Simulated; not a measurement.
# CuPd in the L11 ordering: electron–phonon coupling and resistivity, part 2 of 4

Question: is the lattice of CuPd in the L11 ordering stable, and if so, what are its coupling constant and resistivity?

DFT PBEsol, scalar-relativistic, plane waves, PAW.

So far. Step 2 (Relaxation): The largest force is now zero by symmetry and the largest stress component 0.0082 GPa. Step 3 (Relaxing tightly for phonons): The largest force is now zero by symmetry and the largest stress component 0.0027 GPa, small enough for phonons. The relaxed cell has a = 2.678, c = 12.658 Å (conventional setting).

The structure was built from a prototype and need not be the compound's stable phase.

## 4. Phonons: q 2×2×2, k 8×8×8

Couplings are defined for a stable lattice alone, so phonons come first.

Input file input.yaml:

```yaml
crystal:
  lattice:
    - [3.6984361879, 1.8048797508, 1.8048797508]
    - [1.8048797508, 3.6984361879, 1.8048797508]
    - [1.8048797508, 1.8048797508, 3.6984361879]
  atoms:
    - { symbol: Cu, position: [0.0, 0.0, 0.0] }
    - { symbol: Pd, position: [0.5, 0.5, 0.5] }
kpoints:
  mp_grid: { grid: [8, 8, 8] }
hamiltonian:
  xc: pbesol
scf:
  occupations: { method: methfessel_paxton, width: 0.2 }
output:
  eigenvalues: true
phonons:
  method: dfpt
  qmesh: [2, 2, 2]
  temperatures: { t_max: 1000, t_step: 50 }
  qpath:
    path:
      - [[0.0, 0.0, 0.0], [0.5, 0.5, 0.5], [0.81095566, 0.18904434, 0.5]]
      - [[0.5, -0.18904434, 0.18904434], [0.5, 0.0, 0.0], [0.0, 0.0, 0.0], [0.34452217, -0.34452217, 0.0]]
      - [[0.65547783, 0.0, 0.34452217], [0.5, 0.0, 0.5], [0.0, 0.0, 0.0]]
    npoints: 10
```

Command:

```bash
$ dft run input.yaml --threads 4 --pin off --max-ram 8192MiB --backend cpu --events-out ev --progress --plain --runs-dir out
```

Numbers of over 12 decimals in the logs are rounded to 6 here.

The program printed:

```text
[...]
Crystal: 2 atoms, lattice volume = 26.204 Å³
Basis set: ecut = 420 eV, 525 PW (Γ), exchange–correlation on 64×64×64 points (8 copies of the dense FFT grid, shifted against one another)
Bands: 23, of which v1, the nominal top of the filled ones, is band 19 counted from 1 (18 counted from 0)
Symmetry: 12 space group operations
k-points: 65 of 512
[...]
SCF iter   1: F=—  HF=-13495.578939 eV  |F-HF|=—  |Δ(HF+E_count)|=         —  Δρ=1.61e-2  dr2=7.02e-2  ethr=1.77e-3  ⟨swp⟩=5.0  Hψ=6026  notcnv=0
[...]
SCF iter  11: F=-13495.564356 eV  HF=-13495.564356 eV  |F-HF|=0.00e0  |Δ(HF+E_count)|=  5.46e-12  S|Δr|=    0.00e0  Δρ=6.82e-8  dr2=9.12e-13  ethr=1.00e-12  ⟨swp⟩=5.8  Hψ=5768  notcnv=0
SCF 1 converged in 11 iterations: F = -13495.564356 eV  dr2 = 9.12e-13
[...]
phonons: the bands overlap, so this run is a metal and interpolates without the dipole-dipole term. If the crystal is really an insulator or semiconductor, its LO-TO splitting is missing
NSCF: frozen V_eff on 65 k-points
[...]
DFPT response loops at q = (0, 0, 0) (fractional): preconditioner auto → Kerker (q_TF=auto, 2.890 Å⁻¹) (partly filled bands, converged f_vac=0.000); β = 1.00, the filter's whole step (`scf.mixing.beta` (0.50) is not read by the response loops under this deck's `scf.mixing.preconditioner`; to damp them name `kerker` or `kerker_dos`, under which they read `scf.mixing.beta`, and type it under 1.00, their step now; both keys bind the ground state too); Broyden in place of MSR1
[...]
SCF converged after 11 iterations
Stability not checked: this state was not tested for a lower state beside it, because cold or Methfessel-Paxton smearing, or corrected tetrahedra, fill the levels in a way that the test cannot read (fill_not_monotonic; see scf.lower_state_search)
Free energy (F): -13495.564356 eV
[...]
Internal energy: -13495.562549 eV  (E = F + TS)
E sigma→0 (E₀):  -13495.563905 eV
Entropy (-TS):   -0.001807 eV (-0.903 meV/atom)
Fermi energy:    18.384663 eV
[...]
--- Band table (eV; the first three rows and the last of 65) ---
  k-point 0: bands = [... 15 lower, 16.9672, 16.9672, 18.0839, 18.0839, 18.9448, 24.9788, 35.7310, 38.2716]
  k-point 1: bands = [... 15 lower, 16.7541, 16.9018, 17.0312, 17.9638, 20.6523, 25.1864, 34.6301, 36.5178]
  k-point 2: bands = [... 15 lower, 16.5146, 16.9149, 17.3585, 17.6767, 22.6026, 26.1542, 29.8983, 34.5803]
  k-point 64: bands = [... 15 lower, 16.2753, 16.8416, 16.8416, 17.4545, 17.4545, 31.8710, 34.4218, 36.2695]
--- Phonons (Γ-DFPT): 2 representative perturbations + reference (Σ response iterations 7) ---
  ASR residual: 8.685e-5 → 0.000e0 eV/Å²; symmetrization residual: 1.764e-5 eV/Å²
  ASR residual per site (eV/Å²): 8.68e-5 1.66e-5
  Γ frequencies (cm⁻¹): 0.00 0.00 0.00 113.73 113.73 253.09
--- Phonons (arbitrary-q DFPT): 4 irreducible q on the 2×2×2 mesh ---
  q = [0.0000, 0.0000, 0.0000] (star 1, of the zone-centre solve; hermiticity 8.04e-6, symmetrization 3.11e-12): -0.00 0.00 0.00 113.73 113.73 253.09
  q = [0.0000, 0.0000, -0.5000] (star 3, 4 solved perturbations in 820 linear systems a pass and spin channel, the states on 260 of 512 k-point pairs; hermiticity 1.59e-7, symmetrization 1.12e-8): 129.32 149.18 162.06 170.83 207.38 240.61
[...]
q = [-0.5000, -0.5000, -0.5000] (star 1, 2 solved perturbations on 150 of 512 k-point pairs; hermiticity 3.08e-12, symmetrization 2.75e-12): 70.04 70.04 95.96 95.96 161.78 212.18
  sum rule: each row above includes the acoustic sum rule's correction from the zone centre's row sums; it moved no ω² by more than (0.96 cm⁻¹)²
  mesh force constants: q→R imaginary residual 1.46e-17; ASR residual 8.685e-5 → 0.000e0 eV/Å²; symmetrization residual 4.885e-15 eV/Å²
  interpolated dispersion: 73 rows × 6 modes
  density of states and harmonic sums: on the 28×28×28 q-mesh, interpolated from the force constants of a 2×2×2 supercell (no non-analytic term)
  largest difference from the sums on the solved wave vectors: F 6.44e-2 eV, S 9.67e-5 and C_V 3.23e-5 eV/K
  zero-point energy: 0.059273 eV/cell   skipped modes (ω ≤ 0): 3   left out of the sums: 2.28e-5 of the cell's modes: C_V's classical limit lies that fraction below 3 k_B per atom; for a crystal, a wire or a layer, F and S can be off by more, and a phonons.interpolated_qmesh denser along its periods is the remedy for the sampling
```

The job ended after 52 s (4 threads of Arm Neoverse V2, shared host; peak memory 0.74 GiB).

This step gave:

- zero point energy: 0.05927 eV/cell
- share of imaginary modes in the plain interpolation between solved wavevectors: 0
- highest frequency, solved or plainly interpolated: 263.3 cm⁻¹
- Debye temperature (second moment): 312 K

Solved on the 2×2×2 mesh alone; all other wavevectors are interpolated. The phonon branches at the labelled points (cm⁻¹):

```
     point  branch 1  branch 2  branch 3  branch 4  branch 5  branch 6
         Γ         0         0         0       114       114       253
         T        70        70        96        96       162       212
        H2       102       146       179       188       215       245
jump to H0       102       146       179       188       215       245
         L       129       149       162       171       207       241
         Γ         0         0         0       114       114       253
        S0       103       149       173       193       216       243
jump to S2       103       149       173       193       216       243
         F        84       105       166       176       215       263
         Γ         0         0         0       114       114       253
```

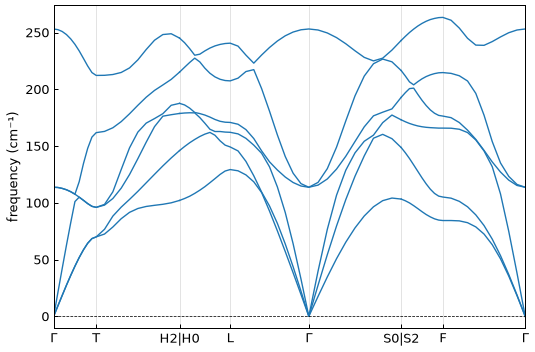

Phonon branches along the path.

Lowest modes at the softest wavevector of the mesh. Modes at q = (0.500, 0.500, 0.500), with each element's share of the kinetic energy:

```
mode  frequency (cm⁻¹)  Cu %  Pd %
   1              70.0     0   100
   2              70.0     0   100
   3              96.0   100     0
   4              96.0   100     0
   5             161.8     0   100
   6             212.2   100     0
```

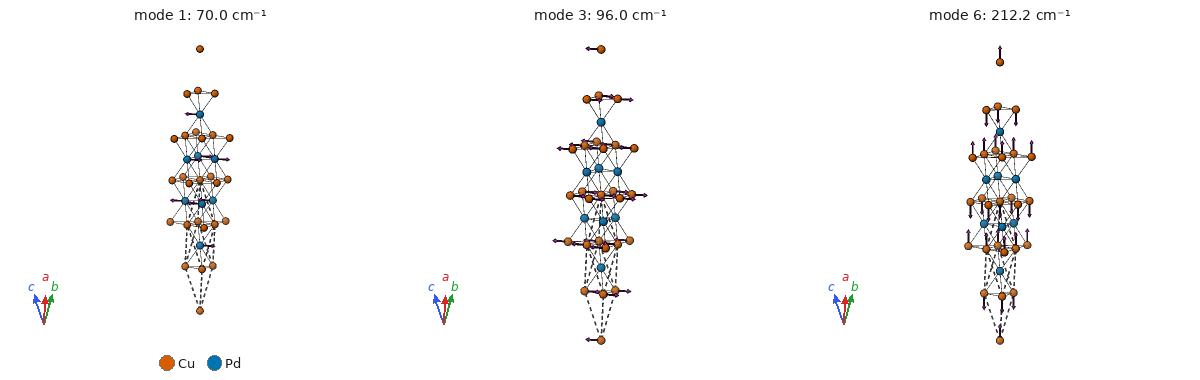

Displacement patterns of modes 1, 3 and 6 at q = (0.500, 0.500, 0.500); arrows are exaggerated. Bonds to atoms that aren't drawn are left out. 2×2×2 cells are drawn. The axes are those of the cell as run, not the conventional ones. Some periodic images of atoms are drawn too.

Among the solved wavevectors the lowest mode, translations apart, is 70 cm⁻¹, so these are real on this k mesh.

## 5. Resistivity: q 2×2×2, k 8×8×8, scattering 12×12×12

A first run on coarse meshes.

input.yaml: that of step 4 with these lines changed.

```diff
@@ -26 +26,5 @@
     npoints: 10
+  electrical_resistivity:
+    mesh: [12, 12, 12]
+    temperatures: [20.0, 50.0, 77.0, 100.0, 150.0, 200.0, 300.0, 400.0, 600.0, 800.0]
+  electron_occupations: "off"
```

The program printed:

```text
[...]
Crystal: 2 atoms, lattice volume = 26.204 Å³
Basis set: ecut = 420 eV, 525 PW (Γ), exchange–correlation on 64×64×64 points (8 copies of the dense FFT grid, shifted against one another)
Bands: 23, of which v1, the nominal top of the filled ones, is band 19 counted from 1 (18 counted from 0)
Symmetry: 12 space group operations
k-points: 65 of 512
[...]
SCF iter   1: F=—  HF=-13495.578939 eV  |F-HF|=—  |Δ(HF+E_count)|=         —  Δρ=1.61e-2  dr2=7.02e-2  ethr=1.77e-3  ⟨swp⟩=5.0  Hψ=6026  notcnv=0
[...]
SCF iter  11: F=-13495.564356 eV  HF=-13495.564356 eV  |F-HF|=0.00e0  |Δ(HF+E_count)|=  5.46e-12  S|Δr|=    0.00e0  Δρ=6.82e-8  dr2=9.12e-13  ethr=1.00e-12  ⟨swp⟩=5.8  Hψ=5768  notcnv=0
SCF 1 converged in 11 iterations: F = -13495.564356 eV  dr2 = 9.12e-13
[...]
SCF iter   1: F=—  HF=-13495.578939 eV  |F-HF|=—  |Δ(HF+E_count)|=         —  Δρ=1.61e-2  dr2=7.02e-2  ethr=1.77e-3  ⟨swp⟩=5.0  Hψ=6026  notcnv=0
[...]
SCF iter  11: F=-13495.564356 eV  HF=-13495.564356 eV  |F-HF|=1.82e-12  |Δ(HF+E_count)|=  5.46e-12  S|Δr|=    0.00e0  Δρ=6.80e-8  dr2=9.08e-13  ethr=1.00e-12  ⟨swp⟩=2.0  Hψ=2970  notcnv=0
SCF 2 converged in 11 iterations: F = -13495.564356 eV  dr2 = 9.08e-13
[...]
SCF converged after 11 iterations
[...]
Free energy (F): -13495.564356 eV
[...]
Internal energy: -13495.562549 eV  (E = F + TS)
E sigma→0 (E₀):  -13495.563905 eV
Entropy (-TS):   -0.001807 eV (-0.903 meV/atom)
Fermi energy:    18.384663 eV
[...]
--- Band table (eV; the first three rows and the last of 65) ---
  k-point 0: bands = [... 15 lower, 16.9672, 16.9672, 18.0839, 18.0839, 18.9448, 24.9788, 35.7310, 38.2716]
  k-point 1: bands = [... 15 lower, 16.7541, 16.9018, 17.0312, 17.9638, 20.6523, 25.1864, 34.6301, 36.5178]
  k-point 2: bands = [... 15 lower, 16.5146, 16.9149, 17.3585, 17.6767, 22.6026, 26.1542, 29.8983, 34.5803]
  k-point 64: bands = [... 15 lower, 16.2753, 16.8416, 16.8416, 17.4545, 17.4545, 31.8710, 34.4218, 36.2695]
[...]
ASR residual: 2.569e-5 → 0.000e0 eV/Å²; symmetrization residual: 1.606e-7 eV/Å²
  ASR residual per site (eV/Å²): 2.97e-6 2.57e-5
  Γ frequencies (cm⁻¹): 0.00 0.00 0.00 113.73 113.73 253.09
--- Phonons (arbitrary-q DFPT): 4 irreducible q on the 2×2×2 mesh ---
[...]
interpolated dispersion: 73 rows × 6 modes
[...]
--- Electrical resistivity: potentials and phonons of a 2×2×2 supercell ---
  scattering by harmonic phonons alone, with no dipole-dipole term; scattering by other electrons, impurities, surfaces and spin disorder is left out, and so is spin–orbit coupling
  the resistivity is that of a variational response, whose dependence on the energy is improved iteratively
  at the Fermi level of each mesh (of a tensor a third of its trace):
           mesh   spin    states/(eV spin)  plasma energy (eV)         λ      λ_tr    ħω_log (meV)
       12×12×12                     0.4291              6.4950    0.1190    0.1139          17.616
          6×6×6                     0.3116              5.8103    0.0891    0.0990          17.860
          3×3×3                     0.7746              6.3006    0.2434    0.3963          18.467
  resistivity on the deck's mesh, µΩ·cm:
     T (K)       trace/3  mesh converged            xx            yy            zz    lowest order   relaxation time
     20.00     2.4329e-3              no     2.4329e-3     2.4329e-3     2.4329e-3       5.8283e-3         2.8896e-3
     50.00     1.1280e-1              no     1.1280e-1     1.1280e-1     1.1280e-1       1.6342e-1         1.1638e-1
     77.00     3.5999e-1              no     3.5999e-1     3.5999e-1     3.5999e-1       4.5100e-1         3.6513e-1
    100.00     6.1807e-1              no     6.1807e-1     6.1807e-1     6.1807e-1       7.3091e-1         6.2466e-1
    150.00      1.1915e0              no      1.1915e0      1.1915e0      1.1915e0        1.3452e0          1.2033e0
    200.00      1.7386e0              no      1.7386e0      1.7386e0      1.7386e0        1.9396e0          1.7569e0
    300.00      2.7808e0              no      2.7808e0      2.7808e0      2.7808e0        3.0933e0          2.8130e0
    400.00      3.8049e0              no      3.8049e0      3.8049e0      3.8049e0        4.2453e0          3.8513e0
    600.00      5.8612e0              no      5.8612e0      5.8612e0      5.8612e0        6.6009e0          5.9396e0
    800.00      7.8998e0              no      7.8998e0      7.8998e0      7.8998e0        9.0049e0          8.0161e0
  mean free path at 20 K (of a tensor a third of its trace): 53281 nm by what each carries, 37832 by the Fermi surface alone
[...]
Hall coefficient in a weak field at 77 K (a third of the trace): (none: it, or that of a finer mesh, parts from a neighbouring mesh's by over half of the finer one's) (as a tensor it moves by 53.4 % between the two finest meshes); by each state's relaxation time: -6.237e-11 m³/C; by a constant relaxation time: -9.026e-11 m³/C
[...]
the resistivity times a path that all electrons share, by the Fermi surface of the deck's mesh alone (a third of the trace): 9.279e-16 Ω·m²
  not converged in the mesh (λ; λ_tr; the resistivity at 20 K by 7.60 %; the resistivity at 50 K by 15.60 %; the resistivity at 77 K by 17.31 %; the resistivity at 100 K by 18.60 %; the resistivity at 150 K by 20.09 %; the resistivity at 200 K by 21.09 %; the resistivity at 300 K by 24.10 %; the resistivity at 400 K by 27.97 %; the resistivity at 600 K by 34.63 %; the resistivity at 800 K by 39.13 %): between neighbo [...]
  vibrations of 8 cells: unjudged by the run; compare a larger repeat
  the changes of the potential over all sites missed a rigid shift's by 0.00 % (the site terms' by 0.05 %)
  between the force constants' wavevectors the phonons are obtained by Fourier interpolation alone: phonons.electron_occupations is off
```

The job ended after 2.1 min (4 threads; peak memory 0.97 GiB).

This step gave:

| Property | Result |
| --- | --- |
| resistivity at 300 K | 2.781 μΩ cm, mean of the axes |
| coupling constant λ | 0.119 |
| density of states at the Fermi level | 0.4291 states/eV a spin and cell |
| log mean phonon energy ħω_log | 17.62 meV |
| transport coupling constant λ_tr | 0.1139, 0.1139, 0.1139 (xx, yy, zz) |
| Drude plasma energy | 6.495, 6.495, 6.495 eV (xx, yy, zz) |
| resistivity times mean free path | 9.279, 9.279, 9.279 × 10⁻¹⁶ Ω m² (xx, yy, zz) |
| second-moment phonon energy ħω₂ | 19.99 meV, from the broadened α²F curve |
| coupling λ by branch | 0.0235, 0.0162, 0.0216, 0.0231, 0.0221, 0.0125 (branches by rank of frequency) |

The Eliashberg function α²F has structure finer than the step of the table below, so its rows give means over 2 meV, whole bins alone (the curve runs from 0.128 to 32.5 meV). Peaks (meV: height): α²F 12.4: 0.0503, 21.8: 0.116, 25.9: 0.0926, 29.5: 0.0694; α²F tr 12.4: 0.0602, 21.8: 0.101, 25.9: 0.0938, 29.5: 0.0703.

Eliashberg function α²F against phonon energy; means over each step:

```
phonon energy (meV)      α²F   α²F tr
                  2   5.9e-5   2.2e-5
                  4   8.8e-4   4.0e-4
                  6  0.00300  0.00156
                  8  0.00762  0.00541
                 10   0.0183   0.0176
                 12   0.0421   0.0490
                 14   0.0337   0.0351
                 16   0.0350   0.0326
                 18   0.0434   0.0414
                 20   0.0736   0.0677
                 22   0.0970   0.0866
                 24   0.0462   0.0448
                 26   0.0600   0.0596
                 28   0.0311   0.0299
                 30   0.0576   0.0561
```

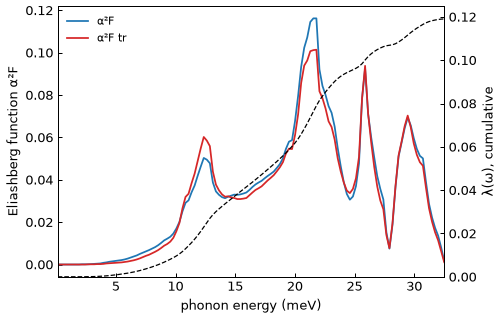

Eliashberg function α²F, plotted against phonon energy. The dashed line is the running λ.

The crystal's axes are tilted against x, y and z, so components by x, y and z mix them. By its own test the run is not converged in the mesh. λ = 0.119 and 2.78 μΩ cm at 300 K. The run's own test puts 24 % between its two finest meshes on the component of the resistivity at 300 K that moves most, so it is not converged. By the run's own test λ moves by 25 % between its two finest scattering meshes.

(Continued in part 3 of 4.)

[Logs are printed without paths, hosts, clocks, repeated set-up lines and the standing remarks that a program may print on its own settings, such as how far it seeks lower states.]

[Hosts, paths, dates, database ids (printed as entryN), source tags and the programs' standing remarks are cut or masked in the printed files.]
